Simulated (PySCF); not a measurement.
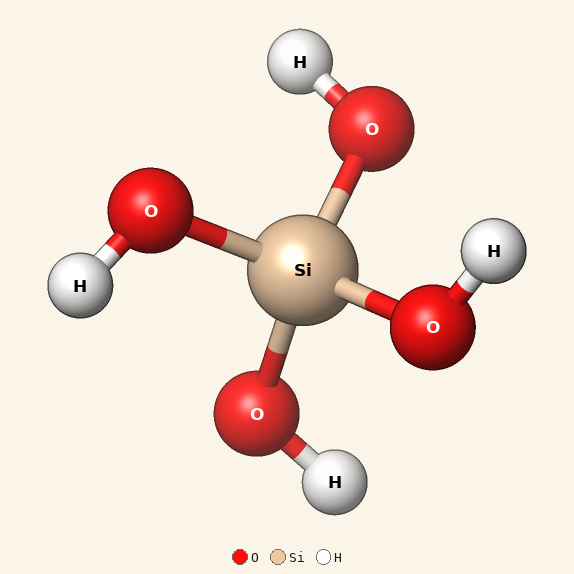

The geometry was computed by an optimisation with PBE0-D3(BJ)/def2-SVP. No frequency run is at hand to confirm it as a minimum. Level of theory: PBE0-D3(BJ)/def2-SVP, gas phase (PySCF 2.14.0).

Q: What are the rotational constants?

A: 4.094, 4.070, 3.611 GHz.

The PBE0-D3(BJ)/def2-SVP geometry optimisation behind this (9 atoms in its input) needed 33 s on one thread of Arm Neoverse V1, with a peak memory of 0.39 GiB. The host was shared with other jobs, which can slow a run.
